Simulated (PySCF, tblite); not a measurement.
# C₃H₃Cl₃NSSc, a complex of two parts: infrared bands, interaction energy and NMR shifts, part 2 of 3

tblite 0.8.0 and PySCF 2.14.0. Atoms count from 0, parts from 1. The steps go on from the part before.

### Step 5. Counterpoise and decomposition: PBE0-D3(BJ)/def2-SVPD

Job settings and geometry (Å):

```
{"job": {"kind": "inter", "xc": "PBE0", "basis": "def2-SVPD", "disp": "d3bj", "pairs": false}, "charge": 0, "multiplicity": 1, "parts": [{"atoms": "0-3", "charge": 0, "multiplicity": 1}, {"atoms": "4-11", "charge": 0, "multiplicity": 1}]}
Cl    -1.582946     1.573841     0.865176
Sc    -0.801922     0.055315    -0.646933
Cl    -1.695194    -2.047065    -0.460519
Cl     1.331575     0.372852    -1.460770
C     -3.176879     0.408277    -2.758219
C     -3.636408     0.978937    -3.907773
S     -2.387294     1.896487    -4.650423
C     -1.321840     1.472170    -3.392607
N     -1.866637     0.701338    -2.480249
H     -3.736286    -0.242128    -2.085210
H     -4.627856     0.901586    -4.350247
H     -0.279293     1.795611    -3.348372
```

With the program's defaults for keys left out, this is: PBE0-D3(BJ)/def2-SVPD interaction energy, counterpoise and uncorrected, gas phase.

Standard output:

```text
part 1, own basis, geometry of the cluster
coarse grid: 26392 points
cycle   1  E = -2140.0577329211  dE =  3.445e-01  |g| = 1.114e+00  |ddm| = 2.888e+00
cycle   2  E = -2139.8790300567  dE =  1.787e-01  |g| = 1.212e+00  |ddm| = 2.518e+00
cycle   3  E = -2140.4024684090  dE = -5.234e-01  |g| = 1.536e-01  |ddm| = 1.684e+00
cycle   4  E = -2140.4084756065  dE = -6.007e-03  |g| = 3.287e-02  |ddm| = 2.762e-01
cycle   5  E = -2140.4087995307  dE = -3.239e-04  |g| = 5.565e-03  |ddm| = 5.162e-02
cycle   6  E = -2140.4088093824  dE = -9.852e-06  |g| = 1.733e-03  |ddm| = 6.833e-03
final grid: 48280 points
cycle   7  E = -2140.4087772914  dE =  1.013e-06  |g| = 2.462e-03  |ddm| = 5.157e-03
cycle   8  E = -2140.4087729509  dE =  4.341e-06  |g| = 4.334e-03  |ddm| = 7.834e-03
cycle   9  E = -2140.4087791645  dE = -6.214e-06  |g| = 6.953e-04  |ddm| = 5.196e-03
cycle  10  E = -2140.4087793248  dE = -1.603e-07  |g| = 2.489e-05  |ddm| = 8.315e-04
cycle  11  E = -2140.4087793250  dE = -2.324e-10  |g| = 7.083e-06  |ddm| = 3.160e-05
converged SCF energy = -2140.4087793250

part 2, own basis, geometry of the cluster
coarse grid: 7808 points
cycle   1  E = -568.3952548821  dE =  8.684e-01  |g| = 2.932e-01  |ddm| = 4.775e+00
cycle   2  E = -568.3425412218  dE =  5.271e-02  |g| = 5.495e-01  |ddm| = 1.689e+00
cycle   3  E = -568.4188439646  dE = -7.630e-02  |g| = 4.881e-02  |ddm| = 1.143e+00
cycle   4  E = -568.4192963304  dE = -4.524e-04  |g| = 2.560e-02  |ddm| = 9.173e-02
cycle   5  E = -568.4194449201  dE = -1.486e-04  |g| = 8.840e-03  |ddm| = 4.708e-02
cycle   6  E = -568.4194634845  dE = -1.856e-05  |g| = 3.340e-03  |ddm| = 1.670e-02
cycle   7  E = -568.4194665134  dE = -3.029e-06  |g| = 7.128e-04  |ddm| = 6.348e-03
final grid: 72480 points
cycle   8  E = -568.4771476324  dE = -6.594e-06  |g| = 8.437e-03  |ddm| = 5.797e-02
cycle   9  E = -568.4771100173  dE =  3.762e-05  |g| = 1.418e-02  |ddm| = 3.808e-02
cycle  10  E = -568.4771662724  dE = -5.626e-05  |g| = 1.995e-03  |ddm| = 2.804e-02
cycle  11  E = -568.4771672322  dE = -9.598e-07  |g| = 2.524e-04  |ddm| = 3.212e-03
cycle  12  E = -568.4771672492  dE = -1.702e-08  |g| = 3.831e-05  |ddm| = 6.951e-04
cycle  13  E = -568.4771672495  dE = -2.968e-10  |g| = 2.123e-05  |ddm| = 1.565e-04
converged SCF energy = -568.4771672495

part 1, own basis, relaxed alone
coarse grid: 26392 points
cycle   1  E = -2140.0316393539  dE =  4.226e-01  |g| = 1.164e+00  |ddm| = 2.917e+00
cycle   2  E = -2139.8443797898  dE =  1.873e-01  |g| = 1.266e+00  |ddm| = 2.529e+00
cycle   3  E = -2140.4041977368  dE = -5.598e-01  |g| = 1.508e-01  |ddm| = 1.687e+00
cycle   4  E = -2140.4099999150  dE = -5.802e-03  |g| = 3.380e-02  |ddm| = 2.761e-01
cycle   5  E = -2140.4103336202  dE = -3.337e-04  |g| = 4.963e-03  |ddm| = 5.029e-02
cycle   6  E = -2140.4103421184  dE = -8.498e-06  |g| = 5.487e-04  |ddm| = 6.833e-03
final grid: 48280 points
cycle   7  E = -2140.4103675547  dE =  2.394e-07  |g| = 1.076e-03  |ddm| = 1.943e-03
cycle   8  E = -2140.4103662536  dE =  1.301e-06  |g| = 2.233e-03  |ddm| = 3.596e-03
cycle   9  E = -2140.4103679368  dE = -1.683e-06  |g| = 6.637e-05  |ddm| = 2.428e-03
cycle  10  E = -2140.4103679381  dE = -1.328e-09  |g| = 8.299e-06  |ddm| = 7.570e-05
cycle  11  E = -2140.4103679381  dE = -4.366e-11  |g| = 4.391e-06  |ddm| = 1.664e-05
converged SCF energy = -2140.4103679381

part 2, own basis, relaxed alone
coarse grid: 7808 points
cycle   1  E = -568.3977990347  dE =  8.654e-01  |g| = 2.851e-01  |ddm| = 4.754e+00
cycle   2  E = -568.3503513621  dE =  4.745e-02  |g| = 5.258e-01  |ddm| = 1.588e+00
cycle   3  E = -568.4199849674  dE = -6.963e-02  |g| = 4.872e-02  |ddm| = 1.071e+00
cycle   4  E = -568.4204294732  dE = -4.445e-04  |g| = 2.608e-02  |ddm| = 9.416e-02
cycle   5  E = -568.4205824990  dE = -1.530e-04  |g| = 9.804e-03  |ddm| = 4.858e-02
cycle   6  E = -568.4206066115  dE = -2.411e-05  |g| = 3.351e-03  |ddm| = 1.829e-02
cycle   7  E = -568.4206096294  dE = -3.018e-06  |g| = 6.745e-04  |ddm| = 6.332e-03
final grid: 72480 points
cycle   8  E = -568.4784595523  dE = -5.624e-06  |g| = 8.640e-03  |ddm| = 5.741e-02
cycle   9  E = -568.4784181103  dE =  4.144e-05  |g| = 1.474e-02  |ddm| = 3.864e-02
cycle  10  E = -568.4784791290  dE = -6.102e-05  |g| = 1.976e-03  |ddm| = 2.872e-02
cycle  11  E = -568.4784800849  dE = -9.559e-07  |g| = 2.681e-04  |ddm| = 3.154e-03
cycle  12  E = -568.4784801045  dE = -1.958e-08  |g| = 4.525e-05  |ddm| = 7.236e-04
cycle  13  E = -568.4784801046  dE = -1.406e-10  |g| = 3.897e-05  |ddm| = 1.507e-04
cycle  14  E = -568.4784801050  dE = -4.294e-10  |g| = 6.788e-06  |ddm| = 6.493e-05
converged SCF energy = -568.4784801050

cluster
final grid: 120760 points
cycle   1  E = -2708.9401463379  dE = -4.001e-02  |g| = 2.017e-01  |ddm| = 3.421e+00
cycle   2  E = -2708.9092998953  dE =  3.085e-02  |g| = 4.087e-01  |ddm| = 1.006e+00
cycle   3  E = -2708.9513264259  dE = -4.203e-02  |g| = 2.943e-02  |ddm| = 5.649e-01
cycle   4  E = -2708.9514904723  dE = -1.640e-04  |g| = 1.589e-02  |ddm| = 7.978e-02
cycle   5  E = -2708.9515586838  dE = -6.821e-05  |g| = 5.484e-03  |ddm| = 4.079e-02
cycle   6  E = -2708.9515677521  dE = -9.068e-06  |g| = 1.791e-03  |ddm| = 1.550e-02
cycle   7  E = -2708.9515686417  dE = -8.896e-07  |g| = 5.500e-04  |ddm| = 4.124e-03
cycle   8  E = -2708.9515687219  dE = -8.017e-08  |g| = 8.740e-05  |ddm| = 9.561e-04
cycle   9  E = -2708.9515687241  dE = -2.264e-09  |g| = 3.097e-05  |ddm| = 2.560e-04
cycle  10  E = -2708.9515687243  dE = -1.965e-10  |g| = 1.903e-05  |ddm| = 7.555e-05
converged SCF energy = -2708.9515687243

part 1 in the basis of the cluster
final grid: 120760 points
cycle   1  E = -2140.4119928466  dE = -3.216e-03  |g| = 7.134e-03  |ddm| = 1.992e+00
cycle   2  E = -2140.4119522717  dE =  4.057e-05  |g| = 1.348e-02  |ddm| = 7.278e-02
cycle   3  E = -2140.4120137376  dE = -6.147e-05  |g| = 1.319e-03  |ddm| = 3.173e-02
cycle   4  E = -2140.4120141698  dE = -4.322e-07  |g| = 2.966e-04  |ddm| = 4.984e-03
cycle   5  E = -2140.4120141913  dE = -2.150e-08  |g| = 5.007e-05  |ddm| = 1.013e-03
cycle   6  E = -2140.4120141919  dE = -6.557e-10  |g| = 1.614e-05  |ddm| = 9.908e-05
converged SCF energy = -2140.4120141919

part 2 in the basis of the cluster
final grid: 120760 points
cycle   1  E = -568.4793730256  dE = -2.201e-03  |g| = 5.059e-03  |ddm| = 2.077e+00
cycle   2  E = -568.4793804837  dE = -7.458e-06  |g| = 4.609e-03  |ddm| = 9.227e-02
cycle   3  E = -568.4793839327  dE = -3.449e-06  |g| = 2.601e-03  |ddm| = 1.130e-02
cycle   4  E = -568.4793854765  dE = -1.544e-06  |g| = 6.037e-04  |ddm| = 5.698e-03
cycle   5  E = -568.4793855649  dE = -8.844e-08  |g| = 1.795e-04  |ddm| = 1.583e-03
cycle   6  E = -568.4793855740  dE = -9.042e-09  |g| = 3.276e-05  |ddm| = 3.040e-04
cycle   7  E = -568.4793855743  dE = -2.899e-10  |g| = 4.751e-06  |ddm| = 6.979e-05
converged SCF energy = -568.4793855743

Interaction energy (kcal/mol)
  counterpoise      -41.581
  uncorrected       -45.002
  dispersion part    -3.825
  deformation         1.814
  binding           -39.767

Decomposition of the uncorrected value (kcal/mol)
  electrostatic     -52.323
  Pauli              43.421
  orbital           -32.276
  dispersion         -3.825

Charge of each part in the cluster: -0.098 0.098
```

It took 87 s on 1 thread of AMD EPYC 7R13, shared host; peak memory 0.69 GiB.

Contacts at this geometry (a selection, picked against the atoms' radii; other short pairs can be missing):

| atoms | distance (Å) | kind (by distance and angle) | angle (°) |
| --- | --- | --- | --- |
| Sc1···N8 | 2.22 | bonding distance | – |
| Sc1···C7 | 3.13 | inside the van der Waals sum | – |
| Sc1···C4 | 3.20 | inside the van der Waals sum | – |

The decomposition goes in steps from the parts' own densities: electrostatics between them unchanged, then the rise on making their orbitals orthogonal (called Pauli here; it holds the exchange-correlation between the parts too, so it can be small or negative at long range), then orbital relaxation, then the dispersion term. Charges of the parts share the cluster's density out in proportion to the parts' own densities.

The SCF energies in the log hold no dispersion term; the tabulated energies do.

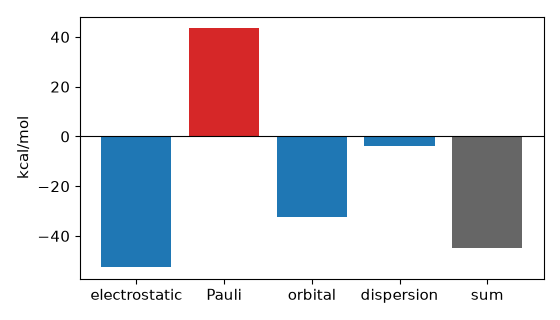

The terms of the uncorrected interaction energy.

The parts:

| part | SMILES | deformation (kcal/mol) | HOMO alone (eV) | charge in the cluster (e) |
| --- | --- | --- | --- | --- |
| 1 | [Cl][Sc]([Cl])[Cl] | 1.01 | -9.38 | -0.098 |
| 2 | c1cscn1 | 0.81 | -7.42 | 0.098 |

### Step 6. Shielding tensors: PBE0/pcSseg-1

The job, as its differences from that of step 5:

```diff
@@ -1,2 +1,2 @@
-{"job": {"kind": "inter", "xc": "PBE0", "basis": "def2-SVPD", "disp": "d3bj", "pairs": false}, "charge": 0, "multiplicity": 1, "parts": [{"atoms": "0-3", "charge": 0, "multiplicity": 1}, {"atoms": "4-11", "charge": 0, "multiplicity": 1}]}
+{"job": {"kind": "nmr", "xc": "PBE0", "basis": "pcSseg-1"}, "charge": 0, "multiplicity": 1, "parts": [{"atoms": "0-3", "charge": 0, "multiplicity": 1}, {"atoms": "4-11", "charge": 0, "multiplicity": 1}]}
 Cl    -1.582946     1.573841     0.865176
```

Method: GIAO PBE0/pcSseg-1 NMR shielding, non-relativistic, gas phase.

Standard output:

```text
coarse grid: 60784 points
cycle   1  E = -2706.0939533721  dE =  4.548e+00  |g| = 3.616e+00  |ddm| = 4.332e+00
cycle   2  E = -2634.8965495502  dE =  7.120e+01  |g| = 1.133e+01  |ddm| = 5.268e+01
cycle   3  E = -2708.4999962356  dE = -7.360e+01  |g| = 2.043e+00  |ddm| = 5.244e+01
cycle   4  E = -2709.2751100698  dE = -7.751e-01  |g| = 9.446e-01  |ddm| = 3.047e+00
cycle   5  E = -2709.4729782774  dE = -1.979e-01  |g| = 3.317e-01  |ddm| = 1.151e+00
cycle   6  E = -2709.4953063163  dE = -2.233e-02  |g| = 1.736e-01  |ddm| = 3.775e-01
cycle   7  E = -2709.5028053895  dE = -7.499e-03  |g| = 4.074e-02  |ddm| = 1.841e-01
cycle   8  E = -2709.5031827275  dE = -3.773e-04  |g| = 1.930e-02  |ddm| = 5.771e-02
cycle   9  E = -2709.5032771818  dE = -9.445e-05  |g| = 4.625e-03  |ddm| = 2.098e-02
cycle  10  E = -2709.5032812004  dE = -4.019e-06  |g| = 2.681e-03  |ddm| = 5.604e-03
final grid: 120760 points
cycle  11  E = -2709.5033083205  dE =  4.252e-06  |g| = 5.112e-03  |ddm| = 6.079e-03
cycle  12  E = -2709.5032904181  dE =  1.790e-05  |g| = 1.011e-02  |ddm| = 1.187e-02
cycle  13  E = -2709.5033142774  dE = -2.386e-05  |g| = 5.723e-04  |ddm| = 8.180e-03
cycle  14  E = -2709.5033143646  dE = -8.719e-08  |g| = 9.572e-05  |ddm| = 6.238e-04
cycle  15  E = -2709.5033143669  dE = -2.280e-09  |g| = 1.439e-05  |ddm| = 9.724e-05
cycle  16  E = -2709.5033143670  dE = -5.411e-11  |g| = 5.107e-06  |ddm| = 1.832e-05
converged SCF energy = -2709.5033143670

GIAO shielding tensors (ppm)
atom      isotropic    diamagn.    paramagn.     s11        s22        s33       span
  0 Cl     401.132    1151.449    -750.317    -16.684    166.042   1054.038   1070.722
  1 Sc     348.282    1511.334   -1163.052    -13.827    509.631    549.043    562.870
  2 Cl     427.045    1151.644    -724.599     15.074    207.105   1058.955   1043.881
  3 Cl     455.559    1151.824    -696.266     57.964    251.622   1057.090    999.126
  4 C       36.612     245.775    -209.163    -47.398     34.934    122.301    169.700
  5 C       55.822     269.213    -213.391    -30.991     53.558    144.900    175.891
  6 S      227.128    1054.886    -827.759     26.175    235.341    419.866    393.691
  7 C       16.117     248.058    -231.942    -67.175     -1.114    116.638    183.813
  8 N      -50.088     326.795    -376.883   -246.655    -96.041    192.434    439.089
  9 H       22.782      28.679      -5.897     18.573     22.093     27.679      9.106
 10 H       23.787      27.292      -3.505     20.543     24.221     26.597      6.054
 11 H       21.806      28.341      -6.535     17.138     20.177     28.102     10.963

== part 1 alone, relaxed ==
coarse grid: 26392 points
cycle   1  E = -2140.4970087786  dE =  3.315e-01  |g| = 1.115e+00  |ddm| = 2.798e+00
cycle   2  E = -2140.3419836720  dE =  1.550e-01  |g| = 1.280e+00  |ddm| = 2.146e+00
cycle   3  E = -2140.7622089972  dE = -4.202e-01  |g| = 1.515e-01  |ddm| = 1.379e+00
cycle   4  E = -2140.7656945857  dE = -3.486e-03  |g| = 7.260e-02  |ddm| = 2.051e-01
cycle   5  E = -2140.7668185955  dE = -1.124e-03  |g| = 1.001e-02  |ddm| = 6.830e-02
cycle   6  E = -2140.7668431833  dE = -2.459e-05  |g| = 2.685e-03  |ddm| = 1.002e-02
cycle   7  E = -2140.7668446227  dE = -1.439e-06  |g| = 6.943e-04  |ddm| = 2.398e-03
final grid: 48280 points
cycle   8  E = -2140.7669582955  dE =  3.499e-07  |g| = 1.459e-03  |ddm| = 2.125e-03
cycle   9  E = -2140.7669560300  dE =  2.266e-06  |g| = 3.232e-03  |ddm| = 4.002e-03
cycle  10  E = -2140.7669588961  dE = -2.866e-06  |g| = 3.280e-05  |ddm| = 2.725e-03
cycle  11  E = -2140.7669588964  dE = -3.347e-10  |g| = 5.402e-06  |ddm| = 3.161e-05
converged SCF energy = -2140.7669588964

GIAO shielding tensors (ppm)
atom      isotropic    diamagn.    paramagn.     s11        s22        s33       span
  0 Cl     320.449    1149.052    -828.603   -199.082    119.462   1040.967   1240.049
  1 Sc     272.567    1510.105   -1237.539   -284.649    549.156    553.193    837.842
  2 Cl     320.432    1149.052    -828.620   -199.072    119.398   1040.971   1240.043
  3 Cl     319.128    1149.055    -829.928   -201.746    118.142   1040.988   1242.734

== part 2 alone, relaxed ==
coarse grid: 7808 points
cycle   1  E = -568.6197957058  dE =  9.085e-01  |g| = 2.958e-01  |ddm| = 2.842e+00
cycle   2  E = -568.5749121628  dE =  4.488e-02  |g| = 5.264e-01  |ddm| = 7.996e-01
cycle   3  E = -568.6422282470  dE = -6.732e-02  |g| = 5.549e-02  |ddm| = 5.507e-01
cycle   4  E = -568.6428263967  dE = -5.981e-04  |g| = 2.619e-02  |ddm| = 6.522e-02
cycle   5  E = -568.6429733622  dE = -1.470e-04  |g| = 1.034e-02  |ddm| = 2.934e-02
cycle   6  E = -568.6429994409  dE = -2.608e-05  |g| = 3.333e-03  |ddm| = 1.162e-02
cycle   7  E = -568.6430022332  dE = -2.792e-06  |g| = 8.652e-04  |ddm| = 3.678e-03
final grid: 72480 points
cycle   8  E = -568.6741738621  dE = -8.165e-06  |g| = 8.692e-03  |ddm| = 2.081e-02
cycle   9  E = -568.6741376219  dE =  3.624e-05  |g| = 1.438e-02  |ddm| = 2.279e-02
cycle  10  E = -568.6741922232  dE = -5.460e-05  |g| = 1.969e-03  |ddm| = 1.611e-02
cycle  11  E = -568.6741931664  dE = -9.433e-07  |g| = 2.720e-04  |ddm| = 1.750e-03
cycle  12  E = -568.6741931849  dE = -1.848e-08  |g| = 4.756e-05  |ddm| = 3.446e-04
cycle  13  E = -568.6741931853  dE = -3.756e-10  |g| = 3.184e-05  |ddm| = 7.915e-05
cycle  14  E = -568.6741931856  dE = -2.597e-10  |g| = 8.147e-06  |ddm| = 3.293e-05
converged SCF energy = -568.6741931856

GIAO shielding tensors (ppm)
atom      isotropic    diamagn.    paramagn.     s11        s22        s33       span
  0 C       36.626     251.364    -214.738    -42.974     39.270    113.584    156.558
  1 C       58.440     260.514    -202.075    -31.415     62.587    144.148    175.563
  2 S      228.943    1056.419    -827.475     -5.904    276.071    416.663    422.568
  3 C       27.846     257.493    -229.648    -53.940     30.411    107.065    161.005
  4 N      -98.112     327.358    -425.470   -405.562   -125.662    236.888    642.450
  5 H       23.245      29.655      -6.410     19.759     22.605     27.370      7.611
  6 H       24.090      30.522      -6.433     21.409     24.075     26.785      5.377
  7 H       22.852      29.146      -6.294     19.481     21.893     27.181      7.699
```

Run time: 72 s. Hardware: 1 thread of AMD EPYC 7R13, shared host; peak memory 1.1 GiB.

The references, computed at this level on geometries of the same kind, shield at (ppm): 1H TMS 31.27, 13C TMS 184.4, 15N NH3 265.7, 33S CS2 496, 35Cl HCl 943. Their shielding less the atom's gives the shift. The references are single molecules in the gas phase, so shifts against H2O, NH3, PH3, H3PO4 or CFCl3 are not on the usual liquid scales and can be off by tens of ppm.

| atoms | environment | σ (ppm) | δ (ppm) |
| --- | --- | --- | --- |
| C7 | carbon bonded to N, S, H | 16.1 | 168.3 |
| C4 | carbon bonded to C, N, H | 36.6 | 147.8 |
| C5 | carbon bonded to C, S, H | 55.8 | 128.6 |
| H11 | hydrogen on a carbon bonded to N, S | 21.81 | 9.46 |
| H9 | hydrogen on a carbon bonded to C, N | 22.78 | 8.49 |
| H10 | hydrogen on a carbon bonded to C, S | 23.79 | 7.48 |
| Cl0 | chlorine bonded to Sc | 401 | 542 |
| Cl2 | chlorine bonded to Sc | 427 | 516 |
| Cl3 | chlorine bonded to Sc | 456 | 488 |
| Sc1 | Sc bonded to 3 Cl, N | 348 | – |
| S6 | sulfur bonded to 2 C | 227 | 269 |
| N8 | nitrogen bonded to 2 C, Sc | -50.1 | 315.8 |

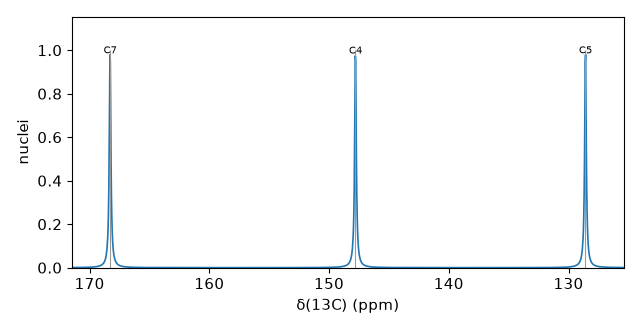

13C lines at the computed shifts, without couplings. Lines are broadened to a width of 0.16 ppm (Lorentzian).

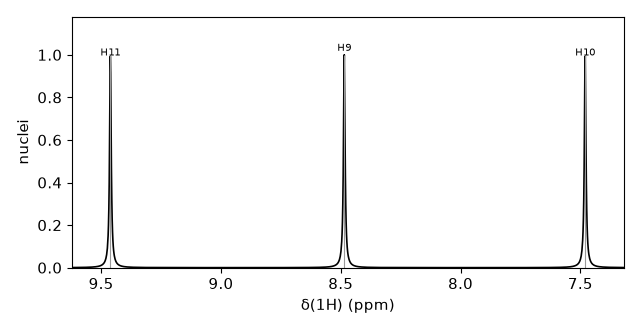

1H lines at the computed shifts, without couplings. Lines are broadened to a width of 0.01 ppm (Lorentzian).

Charges from the same density, by scheme (e):

| atoms | Mulliken | IAO | Hirshfeld | ESP fit |
| --- | --- | --- | --- | --- |
| Cl0 | -0.48 | -0.44 | -0.27 | -0.37 |
| Sc1 | 1.29 | 1.13 | 0.49 | 0.88 |
| Cl2 | -0.47 | -0.46 | -0.27 | -0.37 |
| Cl3 | -0.48 | -0.47 | -0.27 | -0.38 |
| C4 | 0.27 | -0.05 | 0.02 | 0.01 |
| C5 | -0.35 | -0.32 | -0.06 | -0.22 |
| S6 | 0.33 | 0.43 | 0.20 | 0.16 |
| C7 | 0.06 | -0.14 | 0.04 | 0.02 |
| N8 | -0.70 | -0.28 | -0.11 | -0.30 |

Mulliken charges:

| atom | value (e) |
| --- | --- |
| Cl0 | -0.48 |
| Sc1 | 1.29 |
| Cl2 | -0.47 |
| Cl3 | -0.48 |
| C4 | 0.27 |
| C5 | -0.35 |
| S6 | 0.33 |
| C7 | 0.06 |
| N8 | -0.70 |
| H9 | 0.16 |
| H10 | 0.17 |
| H11 | 0.20 |

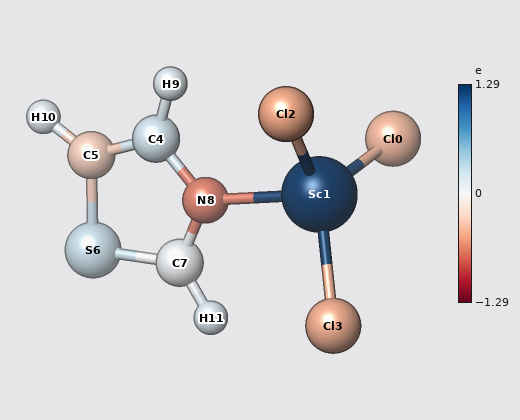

Mulliken charges, as colours on the atoms.

Mayer bond orders: Cl0–Sc1 0.93, Sc1–Cl2 0.92, Sc1–Cl3 0.90, C4–C5 1.57, C5–S6 1.20, S6–C7 1.24, C7–N8 1.51, N8–C4 1.17, Sc1–N8 0.21.

Ring of atoms C4, C5, S6, C7, N8: NICS(0) -13.9, NICS(1) -12.2, NICS(1)zz -29.6 ppm (means of both faces).

What binding changes (parts relaxed alone, same level, their own basis):

| atom | σ alone (ppm) | σ in the cluster | shift on binding (ppm) |
| --- | --- | --- | --- |
| Cl3 | 319.13 | 455.56 | -136.43 |
| Cl2 | 320.43 | 427.04 | -106.61 |
| Cl0 | 320.45 | 401.13 | -80.68 |
| Sc1 | 272.57 | 348.28 | -75.72 |
| N8 | -98.11 | -50.09 | -48.02 |
| H11 | 22.85 | 21.81 | +1.05 |
| H9 | 23.25 | 22.78 | +0.46 |
| H10 | 24.09 | 23.79 | +0.30 |

[end of part 2 of 3]
